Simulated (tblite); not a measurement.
Run report: C$_{5}$H$_{14}$AlNO, frequency calculation

System: C$_{5}$H$_{14}$AlNO, SMILES CCC[N](C)[AlH][O]C.
Method: GFN2-xTB harmonic vibrations, gas phase (tblite 0.8.0).

It belongs to a series of runs on one base structure; here: H on N replaced by nPr.

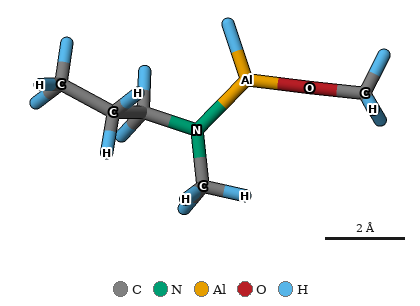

The structure (stick view, seen on its broad side). Sticks mark near contacts.

## Input
```
{"job": {"kind": "ir", "xc": "GFN2-xTB", "basis": "xTB"}, "charge": 0, "multiplicity": 1}
C     -3.467698     0.468335     0.519846
C     -2.118046    -0.235476     0.565754
C     -1.248907     0.132644    -0.642860
N      0.124112    -0.311721    -0.533628
C      0.315984    -1.740296    -0.691910
Al     1.335340     0.976417    -0.185844
O      2.943215     0.761924     0.088126
C      4.309960     0.600866     0.331796
H     -4.011139     0.192422    -0.381493
H     -3.333593     1.547745     0.519871
H     -4.072129     0.196055     1.382123
H     -1.577248     0.051433     1.472172
H     -2.273907    -1.315477     0.594196
H     -1.220571     1.228000    -0.724058
H     -1.709757    -0.265038    -1.557675
H      1.383898    -1.956029    -0.641997
H     -0.065504    -2.081879    -1.662299
H     -0.187925    -2.313660     0.093917
H      0.834329     2.406005    -0.140138
H      4.767909     1.571899     0.534617
H      4.463514    -0.049503     1.196533
H      4.797753     0.154718    -0.538681
```

The first line tells a small driver script what to run in tblite; the rest is the geometry in Å.

Run on 1 CPU thread, shared host.

Run as:
```bash
OMP_NUM_THREADS=1 python <driver script> task.json out
```

## The program's output
```
mode    cm-1     km/mol
  1      32.6      0.15
  2      39.4      0.40
  3      58.4      0.30
  4      75.2      0.15
  5      95.9      0.08
  6     162.5      0.83
  7     178.7      3.87
  8     201.4      1.84
  9     210.4     10.07
 10     228.0      1.18
 11     234.8      4.96
 12     318.1      0.68
 13     338.9      5.22
 14     416.9     39.68
 15     442.9     82.54
 16     594.1     17.00
 17     630.7     55.67
 18     761.2    173.68
 19     789.3      6.07
 20     899.2      0.56
 21     920.8     10.98
 22     995.6     74.97
 23    1078.8      4.09
 24    1088.6      0.77
 25    1104.4      0.52
 26    1113.7      0.74
 27    1141.6      0.52
 28    1143.1      0.35
 29    1184.7     52.06
 30    1212.6     22.92
 31    1219.7    260.76
 32    1253.8      7.98
 33    1292.4      5.22
 34    1303.8     10.09
 35    1354.9      7.86
 36    1407.1      0.76
 37    1413.5      0.86
 38    1418.6      0.66
 39    1457.4      1.04
 40    1476.8      4.64
 41    1481.9      2.45
 42    1482.6      2.03
 43    1491.2      0.73
 44    1502.3      3.97
 45    1503.7      3.94
 46    1506.4      2.11
 47    1915.4    203.81
 48    2867.3     65.06
 49    2881.1     45.48
 50    2887.1     67.35
 51    2920.3     77.06
 52    2952.6     38.86
 53    2954.8     57.74
 54    2955.6     37.91
 55    2968.6     48.70
 56    2982.8     37.97
 57    2986.0     26.81
 58    3029.5     51.97
 59    3032.1     54.03
 60    3037.4     30.96
```

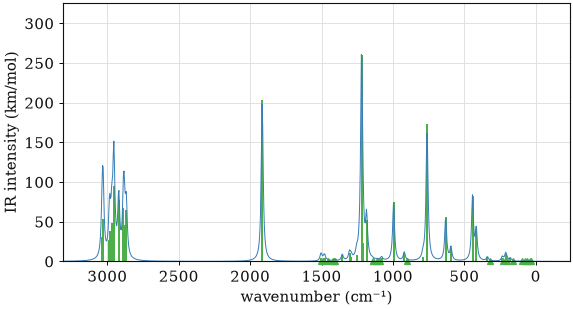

Harmonic infrared spectrum, unscaled: sticks (degenerate modes added up, dark ones marked on the axis) with a Lorentzian envelope of 16 cm⁻¹ full width, scaled to the tallest stick. 60 modes from 33 to 3037 cm⁻¹, none imaginary. The strongest line is at 1220 cm⁻¹ (261 km/mol).

## Summary

- outcome: converged
- total energy: −707.1027 eV
- zero-point energy: 115.2650 kcal/mol
- wall time: 1.6 s
- peak memory: 0.18 GiB

Hardware: one thread of Arm Neoverse N1. The machine was shared with other jobs.
